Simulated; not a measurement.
**CH$_{7}$FO$_{2}$Si: molecular dynamics (part 1 of 3)**

The run: molecular dynamics of CH$_{7}$FO$_{2}$Si. Method and program: RKS PBE-D4/def2-SVP.

It belongs to a series of runs on one base structure; here: dynamics from the highest image of the converged band. Figures and captions count atoms from 1; the log counts them from 0 in places.

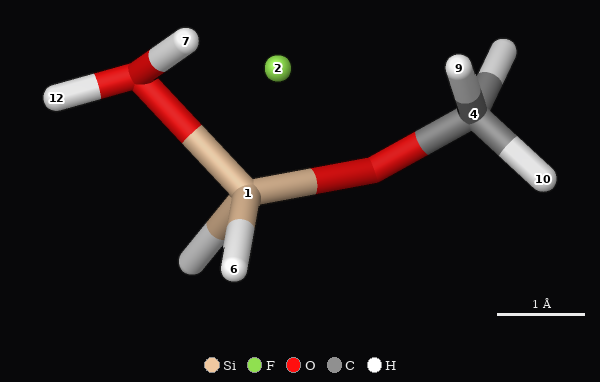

The input geometry (stick view, seen at a tilt; atoms are numbered from 1 in the order of the input). Bond lengths as drawn: C–H 1.11 Å, C–O 1.42 Å, H–O 0.98 to 1.13 Å, H–Si 1.50 to 1.51 Å and O–Si 1.66 to 1.89 Å.

Summary:

| quantity | value |
| --- | --- |
| outcome | finished |
| mean temperature over the second half | 454 K |
| trajectory | 200 steps, 100 fs |
| ensemble | nve |
| temperature in the input | 300.0 K |
| time step | 0.5 fs |
| potential energy (last step) | −15820.1859 eV |
| mean-field energy (last step) | −15820.0006 eV |
| largest force (length of the vector) (last step) | 1.079 eV/Å |
| hardware | 2 threads of Intel Xeon (Granite Rapids), 16 GiB of memory available, shared host |
| wall time | 3.4 min (CPU time 6.5 min) |
| peak memory | 0.16 GiB |

Notes:

So short a trajectory is not equilibrated.

Input file:
```yaml
crystal:
  periodic: [false, false, false]
  atoms:
    - { symbol: Si, position_ang: [-0.8139, 0.537554, -0.179973] }
    - { symbol: F, position_ang: [1.017945, 1.032145, 0.434343] }
    - { symbol: O, position_ang: [-0.4956, -1.076932, 0.05694] }
    - { symbol: C, position_ang: [0.491582, -1.715332, 0.850323] }
    - { symbol: H, position_ang: [-2.026062, 0.371984, -1.065536] }
    - { symbol: H, position_ang: [-1.277863, 1.45515, 0.917113] }
    - { symbol: H, position_ang: [0.920152, 1.500513, -0.723916] }
    - { symbol: O, position_ang: [0.157435, 1.398872, -1.550816] }
    - { symbol: H, position_ang: [1.25516, -1.005021, 1.224082] }
    - { symbol: H, position_ang: [0.008691, -2.22145, 1.714326] }
    - { symbol: H, position_ang: [0.997048, -2.492991, 0.238848] }
    - { symbol: H, position_ang: [-0.234487, 2.215406, -1.915633] }
basis:
  gaussian: { orbitals: def2-SVP }
hamiltonian:
  xc: pbe
  dispersion: d4
md:
  timestep: 0.5
  n_steps: 200
  ensemble: nve
  temperature: 300.0
  initial_velocities: maxwell_boltzmann
  seed: 11928
```

Launched with:
```bash
dft run input.yaml --threads 2 --pin off --max-ram 3072MiB --backend cpu --events-out ev --progress --plain --runs-dir out
```

Output:
```
Engine: dft, x86_64-unknown-linux-gnu
Functional definition: PBE
  parameter kappa = 0.804
  parameter beta = 0.06672455060314922
  exchange = pbe_x(kappa = kappa, mu = beta*pi^2/3)
  correlation = pbe_c(beta = beta)
1194 factors; their error is unknown
mean field evaluation 1: about -15810.2068 eV, gradient 7.0e1 eV
mean field evaluation 2: about -15782.3545 eV, gradient 1.4e2 eV
mean field evaluation 4: about -15819.4883 eV, gradient 9.3e0 eV
mean field evaluation 8: about -15819.6367 eV, gradient 2.1e-1 eV
mean field evaluation 16: about -15819.5724 eV, gradient 1.9e-4 eV
mean field -15819.57244013 eV, -581.3585642834 hartree, gradient 3.8e-5 eV, S^2 0.000000; 0 other end points of the search recorded, 0 dependent functions left out
the calculation of the forces begins
reference -15819.57247559 eV, -581.3585655867 hartree; 26, 26 occupied and 83, 83 virtual orbitals, 1194 factors
md step     0: t =     0.00 fs  T =   300.0 K  F+E_penalty+E_count = -15819.77937012 eV  E_kin = 0.387780 eV  conserved = -15819.39159012 eV  (28 SCF iters)
these checks for a lower state are left out or cut short: starts, cluster_reference, orbital_swaps, neighbouring_geometries, increment
1194 factors; their error is unknown
mean field -15819.55916601 eV, -581.3580764687 hartree, gradient 2.0e-5 eV, S^2 0.000000; 0 other end points of the search recorded, 0 dependent functions left out
the calculation of the forces begins
reference -15819.55920144 eV, -581.3580777704 hartree; 26, 26 occupied and 83, 83 virtual orbitals, 1194 factors
md step     1: t =     0.50 fs  T =   289.8 K  F+E_penalty+E_count = -15819.76599465 eV  E_kin = 0.374630 eV  conserved = -15819.39136493 eV  (29 SCF iters)
[... from here on the SCF iterations and repeated set-up lines of each step are left out, up to the last step ...]
md step     2: t =     1.00 fs  T =   262.1 K  F+E_penalty+E_count = -15819.72948514 eV  E_kin = 0.338748 eV  conserved = -15819.39073707 eV  (29 SCF iters)
md step     3: t =     1.50 fs  T =   224.2 K  F+E_penalty+E_count = -15819.67975359 eV  E_kin = 0.289849 eV  conserved = -15819.38990460 eV  (29 SCF iters)
md step     4: t =     2.00 fs  T =   186.3 K  F+E_penalty+E_count = -15819.62989223 eV  E_kin = 0.240751 eV  conserved = -15819.38914135 eV  (30 SCF iters)
md step     5: t =     2.50 fs  T =   157.2 K  F+E_penalty+E_count = -15819.59187090 eV  E_kin = 0.203166 eV  conserved = -15819.38870505 eV  (30 SCF iters)
md step     6: t =     3.00 fs  T =   142.2 K  F+E_penalty+E_count = -15819.57256341 eV  E_kin = 0.183847 eV  conserved = -15819.38871676 eV  (31 SCF iters)
md step     7: t =     3.50 fs  T =   141.4 K  F+E_penalty+E_count = -15819.57186812 eV  E_kin = 0.182760 eV  conserved = -15819.38910773 eV  (31 SCF iters)
md step     8: t =     4.00 fs  T =   150.1 K  F+E_penalty+E_count = -15819.58371169 eV  E_kin = 0.194036 eV  conserved = -15819.38967602 eV  (29 SCF iters)
md step     9: t =     4.50 fs  T =   161.6 K  F+E_penalty+E_count = -15819.59911232 eV  E_kin = 0.208908 eV  conserved = -15819.39020454 eV  (29 SCF iters)
md step    10: t =     5.00 fs  T =   169.5 K  F+E_penalty+E_count = -15819.60958668 eV  E_kin = 0.219042 eV  conserved = -15819.39054433 eV  (29 SCF iters)
md step    11: t =     5.50 fs  T =   169.4 K  F+E_penalty+E_count = -15819.60959112 eV  E_kin = 0.218957 eV  conserved = -15819.39063380 eV  (29 SCF iters)
md step    12: t =     6.00 fs  T =   160.2 K  F+E_penalty+E_count = -15819.59760642 eV  E_kin = 0.207126 eV  conserved = -15819.39048079 eV  (29 SCF iters)
md step    13: t =     6.50 fs  T =   143.8 K  F+E_penalty+E_count = -15819.57607333 eV  E_kin = 0.185935 eV  conserved = -15819.39013854 eV  (30 SCF iters)
md step    14: t =     7.00 fs  T =   124.4 K  F+E_penalty+E_count = -15819.55052364 eV  E_kin = 0.160831 eV  conserved = -15819.38969225 eV  (30 SCF iters)
md step    15: t =     7.50 fs  T =   107.5 K  F+E_penalty+E_count = -15819.52815010 eV  E_kin = 0.138896 eV  conserved = -15819.38925377 eV  (30 SCF iters)
md step    16: t =     8.00 fs  T =    98.2 K  F+E_penalty+E_count = -15819.51593466 eV  E_kin = 0.126975 eV  conserved = -15819.38895930 eV  (30 SCF iters)
md step    17: t =     8.50 fs  T =   100.2 K  F+E_penalty+E_count = -15819.51847975 eV  E_kin = 0.129547 eV  conserved = -15819.38893303 eV  (30 SCF iters)
md step    18: t =     9.00 fs  T =   113.6 K  F+E_penalty+E_count = -15819.53611558 eV  E_kin = 0.146895 eV  conserved = -15819.38922092 eV  (28 SCF iters)
md step    19: t =     9.50 fs  T =   135.0 K  F+E_penalty+E_count = -15819.56427883 eV  E_kin = 0.174539 eV  conserved = -15819.38973995 eV  (30 SCF iters)
md step    20: t =    10.00 fs  T =   158.2 K  F+E_penalty+E_count = -15819.59484660 eV  E_kin = 0.204542 eV  conserved = -15819.39030441 eV  (30 SCF iters)
md step    21: t =    10.50 fs  T =   176.6 K  F+E_penalty+E_count = -15819.61898582 eV  E_kin = 0.228267 eV  conserved = -15819.39071836 eV  (30 SCF iters)
md step    22: t =    11.00 fs  T =   185.2 K  F+E_penalty+E_count = -15819.63018735 eV  E_kin = 0.239334 eV  conserved = -15819.39085301 eV  (30 SCF iters)
md step    23: t =    11.50 fs  T =   182.3 K  F+E_penalty+E_count = -15819.62630404 eV  E_kin = 0.235630 eV  conserved = -15819.39067415 eV  (30 SCF iters)
md step    24: t =    12.00 fs  T =   170.1 K  F+E_penalty+E_count = -15819.61009921 eV  E_kin = 0.219856 eV  conserved = -15819.39024334 eV  (30 SCF iters)
md step    25: t =    12.50 fs  T =   153.6 K  F+E_penalty+E_count = -15819.58825621 eV  E_kin = 0.198545 eV  conserved = -15819.38971113 eV  (29 SCF iters)
md step    26: t =    13.00 fs  T =   139.0 K  F+E_penalty+E_count = -15819.56900710 eV  E_kin = 0.179727 eV  conserved = -15819.38928031 eV  (30 SCF iters)
md step    27: t =    13.50 fs  T =   131.4 K  F+E_penalty+E_count = -15819.55901293 eV  E_kin = 0.169893 eV  conserved = -15819.38911970 eV  (30 SCF iters)
md step    28: t =    14.00 fs  T =   132.7 K  F+E_penalty+E_count = -15819.56082061 eV  E_kin = 0.171555 eV  conserved = -15819.38926558 eV  (30 SCF iters)
md step    29: t =    14.50 fs  T =   141.3 K  F+E_penalty+E_count = -15819.57228614 eV  E_kin = 0.182678 eV  conserved = -15819.38960776 eV  (30 SCF iters)
md step    30: t =    15.00 fs  T =   153.3 K  F+E_penalty+E_count = -15819.58816747 eV  E_kin = 0.198188 eV  conserved = -15819.38997968 eV  (30 SCF iters)
md step    31: t =    15.50 fs  T =   164.3 K  F+E_penalty+E_count = -15819.60259573 eV  E_kin = 0.212325 eV  conserved = -15819.39027108 eV  (31 SCF iters)
md step    32: t =    16.00 fs  T =   170.5 K  F+E_penalty+E_count = -15819.61081271 eV  E_kin = 0.220353 eV  conserved = -15819.39045928 eV  (31 SCF iters)
md step    33: t =    16.50 fs  T =   169.5 K  F+E_penalty+E_count = -15819.60968589 eV  E_kin = 0.219134 eV  conserved = -15819.39055161 eV  (29 SCF iters)
md step    34: t =    17.00 fs  T =   160.3 K  F+E_penalty+E_count = -15819.59776798 eV  E_kin = 0.207250 eV  conserved = -15819.39051769 eV  (28 SCF iters)
md step    35: t =    17.50 fs  T =   143.5 K  F+E_penalty+E_count = -15819.57581387 eV  E_kin = 0.185523 eV  conserved = -15819.39029045 eV  (30 SCF iters)
md step    36: t =    18.00 fs  T =   122.1 K  F+E_penalty+E_count = -15819.54771978 eV  E_kin = 0.157882 eV  conserved = -15819.38983794 eV  (31 SCF iters)
md step    37: t =    18.50 fs  T =   101.8 K  F+E_penalty+E_count = -15819.52084580 eV  E_kin = 0.131601 eV  conserved = -15819.38924511 eV  (28 SCF iters)
md step    38: t =    19.00 fs  T =    89.6 K  F+E_penalty+E_count = -15819.50456890 eV  E_kin = 0.115842 eV  conserved = -15819.38872689 eV  (31 SCF iters)
md step    39: t =    19.50 fs  T =    91.6 K  F+E_penalty+E_count = -15819.50693929 eV  E_kin = 0.118403 eV  conserved = -15819.38853626 eV  (31 SCF iters)
md step    40: t =    20.00 fs  T =   109.9 K  F+E_penalty+E_count = -15819.53086585 eV  E_kin = 0.142057 eV  conserved = -15819.38880882 eV  (31 SCF iters)
md step    41: t =    20.50 fs  T =   141.3 K  F+E_penalty+E_count = -15819.57209943 eV  E_kin = 0.182631 eV  conserved = -15819.38946801 eV  (31 SCF iters)
md step    42: t =    21.00 fs  T =   178.0 K  F+E_penalty+E_count = -15819.62039532 eV  E_kin = 0.230127 eV  conserved = -15819.39026816 eV  (31 SCF iters)
md step    43: t =    21.50 fs  T =   210.7 K  F+E_penalty+E_count = -15819.66325370 eV  E_kin = 0.272328 eV  conserved = -15819.39092528 eV  (31 SCF iters)
md step    44: t =    22.00 fs  T =   231.4 K  F+E_penalty+E_count = -15819.69031606 eV  E_kin = 0.299086 eV  conserved = -15819.39123030 eV  (31 SCF iters)
md step    45: t =    22.50 fs  T =   236.4 K  F+E_penalty+E_count = -15819.69666374 eV  E_kin = 0.305560 eV  conserved = -15819.39110375 eV  (30 SCF iters)
md step    46: t =    23.00 fs  T =   227.1 K  F+E_penalty+E_count = -15819.68411198 eV  E_kin = 0.293505 eV  conserved = -15819.39060738 eV  (30 SCF iters)
md step    47: t =    23.50 fs  T =   209.1 K  F+E_penalty+E_count = -15819.66024238 eV  E_kin = 0.270307 eV  conserved = -15819.38993581 eV  (29 SCF iters)
md step    48: t =    24.00 fs  T =   190.3 K  F+E_penalty+E_count = -15819.63538183 eV  E_kin = 0.246030 eV  conserved = -15819.38935233 eV  (29 SCF iters)
md step    49: t =    24.50 fs  T =   177.5 K  F+E_penalty+E_count = -15819.61854172 eV  E_kin = 0.229466 eV  conserved = -15819.38907524 eV  (30 SCF iters)
md step    50: t =    25.00 fs  T =   174.0 K  F+E_penalty+E_count = -15819.61407188 eV  E_kin = 0.224904 eV  conserved = -15819.38916761 eV  (31 SCF iters)
md step    51: t =    25.50 fs  T =   178.8 K  F+E_penalty+E_count = -15819.62062681 eV  E_kin = 0.231102 eV  conserved = -15819.38952469 eV  (31 SCF iters)
md step    52: t =    26.00 fs  T =   187.8 K  F+E_penalty+E_count = -15819.63268699 eV  E_kin = 0.242733 eV  conserved = -15819.38995407 eV  (31 SCF iters)
md step    53: t =    26.50 fs  T =   195.9 K  F+E_penalty+E_count = -15819.64345775 eV  E_kin = 0.253169 eV  conserved = -15819.39028850 eV  (31 SCF iters)
md step    54: t =    27.00 fs  T =   198.9 K  F+E_penalty+E_count = -15819.64750916 eV  E_kin = 0.257064 eV  conserved = -15819.39044519 eV  (30 SCF iters)
md step    55: t =    27.50 fs  T =   194.8 K  F+E_penalty+E_count = -15819.64219291 eV  E_kin = 0.251772 eV  conserved = -15819.39042054 eV  (29 SCF iters)
md step    56: t =    28.00 fs  T =   183.8 K  F+E_penalty+E_count = -15819.62784324 eV  E_kin = 0.237597 eV  conserved = -15819.39024650 eV  (29 SCF iters)
md step    57: t =    28.50 fs  T =   168.2 K  F+E_penalty+E_count = -15819.60734684 eV  E_kin = 0.217390 eV  conserved = -15819.38995639 eV  (31 SCF iters)
md step    58: t =    29.00 fs  T =   151.6 K  F+E_penalty+E_count = -15819.58557424 eV  E_kin = 0.195987 eV  conserved = -15819.38958707 eV  (31 SCF iters)
md step    59: t =    29.50 fs  T =   138.8 K  F+E_penalty+E_count = -15819.56866351 eV  E_kin = 0.179453 eV  conserved = -15819.38921017 eV  (31 SCF iters)
md step    60: t =    30.00 fs  T =   134.5 K  F+E_penalty+E_count = -15819.56275092 eV  E_kin = 0.173798 eV  conserved = -15819.38895332 eV  (31 SCF iters)
md step    61: t =    30.50 fs  T =   141.6 K  F+E_penalty+E_count = -15819.57193525 eV  E_kin = 0.182974 eV  conserved = -15819.38896126 eV  (30 SCF iters)
md step    62: t =    31.00 fs  T =   160.0 K  F+E_penalty+E_count = -15819.59610586 eV  E_kin = 0.206804 eV  conserved = -15819.38930136 eV  (30 SCF iters)
md step    63: t =    31.50 fs  T =   185.8 K  F+E_penalty+E_count = -15819.63001119 eV  E_kin = 0.240123 eV  conserved = -15819.38988830 eV  (31 SCF iters)
md step    64: t =    32.00 fs  T =   212.1 K  F+E_penalty+E_count = -15819.66462799 eV  E_kin = 0.274122 eV  conserved = -15819.39050573 eV  (31 SCF iters)
md step    65: t =    32.50 fs  T =   231.8 K  F+E_penalty+E_count = -15819.69049852 eV  E_kin = 0.299589 eV  conserved = -15819.39090938 eV  (31 SCF iters)
md step    66: t =    33.00 fs  T =   240.2 K  F+E_penalty+E_count = -15819.70145098 eV  E_kin = 0.310503 eV  conserved = -15819.39094769 eV  (31 SCF iters)
md step    67: t =    33.50 fs  T =   237.0 K  F+E_penalty+E_count = -15819.69691744 eV  E_kin = 0.306293 eV  conserved = -15819.39062483 eV  (31 SCF iters)
md step    68: t =    34.00 fs  T =   225.7 K  F+E_penalty+E_count = -15819.68185454 eV  E_kin = 0.291758 eV  conserved = -15819.39009656 eV  (30 SCF iters)
md step    69: t =    34.50 fs  T =   212.5 K  F+E_penalty+E_count = -15819.66433882 eV  E_kin = 0.274738 eV  conserved = -15819.38960095 eV  (30 SCF iters)
md step    70: t =    35.00 fs  T =   203.1 K  F+E_penalty+E_count = -15819.65193082 eV  E_kin = 0.262587 eV  conserved = -15819.38934342 eV  (30 SCF iters)
md step    71: t =    35.50 fs  T =   200.5 K  F+E_penalty+E_count = -15819.64857065 eV  E_kin = 0.259183 eV  conserved = -15819.38938767 eV  (30 SCF iters)
md step    72: t =    36.00 fs  T =   204.2 K  F+E_penalty+E_count = -15819.65358595 eV  E_kin = 0.263948 eV  conserved = -15819.38963774 eV  (30 SCF iters)
md step    73: t =    36.50 fs  T =   211.3 K  F+E_penalty+E_count = -15819.66309325 eV  E_kin = 0.273171 eV  conserved = -15819.38992187 eV  (30 SCF iters)
md step    74: t =    37.00 fs  T =   218.5 K  F+E_penalty+E_count = -15819.67255685 eV  E_kin = 0.282446 eV  conserved = -15819.39011076 eV  (30 SCF iters)
md step    75: t =    37.50 fs  T =   223.3 K  F+E_penalty+E_count = -15819.67878167 eV  E_kin = 0.288606 eV  conserved = -15819.39017526 eV  (30 SCF iters)
md step    76: t =    38.00 fs  T =   224.6 K  F+E_penalty+E_count = -15819.68046117 eV  E_kin = 0.290300 eV  conserved = -15819.39016125 eV  (28 SCF iters)
md step    77: t =    38.50 fs  T =   222.4 K  F+E_penalty+E_count = -15819.67759545 eV  E_kin = 0.287469 eV  conserved = -15819.39012683 eV  (30 SCF iters)
md step    78: t =    39.00 fs  T =   217.1 K  F+E_penalty+E_count = -15819.67068177 eV  E_kin = 0.280589 eV  conserved = -15819.39009282 eV  (30 SCF iters)
md step    79: t =    39.50 fs  T =   209.2 K  F+E_penalty+E_count = -15819.66041770 eV  E_kin = 0.270389 eV  conserved = -15819.39002850 eV  (30 SCF iters)
md step    80: t =    40.00 fs  T =   199.8 K  F+E_penalty+E_count = -15819.64811248 eV  E_kin = 0.258230 eV  conserved = -15819.38988251 eV  (30 SCF iters)
md step    81: t =    40.50 fs  T =   190.9 K  F+E_penalty+E_count = -15819.63637994 eV  E_kin = 0.246744 eV  conserved = -15819.38963606 eV  (30 SCF iters)
md step    82: t =    41.00 fs  T =   185.6 K  F+E_penalty+E_count = -15819.62931775 eV  E_kin = 0.239969 eV  conserved = -15819.38934901 eV  (30 SCF iters)
md step    83: t =    41.50 fs  T =   187.5 K  F+E_penalty+E_count = -15819.63151957 eV  E_kin = 0.242364 eV  conserved = -15819.38915539 eV  (30 SCF iters)
md step    84: t =    42.00 fs  T =   198.7 K  F+E_penalty+E_count = -15819.64604506 eV  E_kin = 0.256856 eV  conserved = -15819.38918907 eV  (30 SCF iters)
md step    85: t =    42.50 fs  T =   218.9 K  F+E_penalty+E_count = -15819.67243167 eV  E_kin = 0.282940 eV  conserved = -15819.38949178 eV  (30 SCF iters)
md step    86: t =    43.00 fs  T =   244.6 K  F+E_penalty+E_count = -15819.70608363 eV  E_kin = 0.316108 eV  conserved = -15819.38997551 eV  (30 SCF iters)
md step    87: t =    43.50 fs  T =   270.1 K  F+E_penalty+E_count = -15819.73962809 eV  E_kin = 0.349174 eV  conserved = -15819.39045455 eV  (30 SCF iters)
md step    88: t =    44.00 fs  T =   290.1 K  F+E_penalty+E_count = -15819.76575849 eV  E_kin = 0.375033 eV  conserved = -15819.39072534 eV  (30 SCF iters)
md step    89: t =    44.50 fs  T =   301.5 K  F+E_penalty+E_count = -15819.78033412 eV  E_kin = 0.389669 eV  conserved = -15819.39066512 eV  (31 SCF iters)
md step    90: t =    45.00 fs  T =   304.7 K  F+E_penalty+E_count = -15819.78422213 eV  E_kin = 0.393910 eV  conserved = -15819.39031210 eV  (30 SCF iters)
md step    91: t =    45.50 fs  T =   303.9 K  F+E_penalty+E_count = -15819.78270073 eV  E_kin = 0.392836 eV  conserved = -15819.38986450 eV  (30 SCF iters)
md step    92: t =    46.00 fs  T =   304.0 K  F+E_penalty+E_count = -15819.78249073 eV  E_kin = 0.392926 eV  conserved = -15819.38956475 eV  (30 SCF iters)
md step    93: t =    46.50 fs  T =   308.4 K  F+E_penalty+E_count = -15819.78814879 eV  E_kin = 0.398611 eV  conserved = -15819.38953807 eV  (30 SCF iters)
md step    94: t =    47.00 fs  T =   317.5 K  F+E_penalty+E_count = -15819.80014046 eV  E_kin = 0.410409 eV  conserved = -15819.38973185 eV  (30 SCF iters)
md step    95: t =    47.50 fs  T =   329.2 K  F+E_penalty+E_count = -15819.81552085 eV  E_kin = 0.425528 eV  conserved = -15819.38999283 eV  (28 SCF iters)
md step    96: t =    48.00 fs  T =   340.4 K  F+E_penalty+E_count = -15819.83013637 eV  E_kin = 0.439940 eV  conserved = -15819.39019686 eV  (30 SCF iters)
md step    97: t =    48.50 fs  T =   348.3 K  F+E_penalty+E_count = -15819.84052587 eV  E_kin = 0.450219 eV  conserved = -15819.39030731 eV  (30 SCF iters)
md step    98: t =    49.00 fs  T =   351.4 K  F+E_penalty+E_count = -15819.84460928 eV  E_kin = 0.454261 eV  conserved = -15819.39034833 eV  (30 SCF iters)
md step    99: t =    49.50 fs  T =   349.0 K  F+E_penalty+E_count = -15819.84146612 eV  E_kin = 0.451117 eV  conserved = -15819.39034924 eV  (30 SCF iters)
md step   100: t =    50.00 fs  T =   340.9 K  F+E_penalty+E_count = -15819.83099659 eV  E_kin = 0.440691 eV  conserved = -15819.39030604 eV  (29 SCF iters)
md step   101: t =    50.50 fs  T =   327.9 K  F+E_penalty+E_count = -15819.81401977 eV  E_kin = 0.423838 eV  conserved = -15819.39018127 eV  (29 SCF iters)
md step   102: t =    51.00 fs  T =   311.7 K  F+E_penalty+E_count = -15819.79280931 eV  E_kin = 0.402873 eV  conserved = -15819.38993607 eV  (28 SCF iters)
md step   103: t =    51.50 fs  T =   295.5 K  F+E_penalty+E_count = -15819.77158688 eV  E_kin = 0.382010 eV  conserved = -15819.38957651 eV  (30 SCF iters)
md step   104: t =    52.00 fs  T =   284.0 K  F+E_penalty+E_count = -15819.75629744 eV  E_kin = 0.367111 eV  conserved = -15819.38918601 eV  (30 SCF iters)
md step   105: t =    52.50 fs  T =   281.8 K  F+E_penalty+E_count = -15819.75320719 eV  E_kin = 0.364286 eV  conserved = -15819.38892152 eV  (29 SCF iters)
```
